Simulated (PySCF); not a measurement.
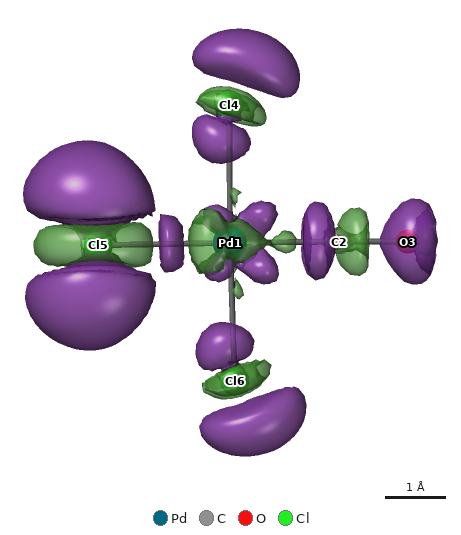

Figure 1: [Pd(CO)Cl3]- (CCl₃OPd, charge −1). Fukui function f⁻ = ρ(N) − ρ(N−1) at fixed geometry, surfaces at ±0.015 e/Å³ (purple positive, green negative).

Level of theory: ωB97X/def2-SVPD (PySCF), at a geometry from GFN2-xTB. Core potentials replace the inner electrons of Pd; spin–orbit coupling isn't included. This is a single-reference result, which may miss multireference character in this system. No frequency check shows the geometry to be a minimum.

Geometry (Å), atoms numbered from 1:

```
Pd1     -0.0014    0.0149    0.0011
C2       0.2009    1.8186   -0.0006
O3       0.3428    2.9579   -0.0104
Cl4     -2.2908    0.2904    0.0044
Cl5     -0.2334   -2.1696   -0.0066
Cl6      2.2958   -0.1948    0.0044
```

Question: On which atoms does the density change most on removal of an electron?

Answer: f⁻ (Hirshfeld-condensed) is largest on Cl5 (0.56); the vertical detachment energy is 5.63 eV (the stability of the neutral species's solution wasn't checked). Condensed values hint at sites of electrophilic attack but needn't mark the atom that reacts. Orbital relaxation makes it negative in places (0.25 e in all).

| atom | f⁻ | charge |
| --- | --- | --- |
| Pd1 | +0.03 | +0.46 |
| C2 | +0.05 | +0.11 |
| O3 | +0.08 | −0.13 |
| Cl4 | +0.14 | −0.48 |
| Cl5 | +0.56 | −0.48 |
| Cl6 | +0.14 | −0.48 |

Time and hardware: the PySCF run behind this (6 atoms in its input) took 3.7 min on one thread of Arm Neoverse N1. The host was shared, so the time is rough.
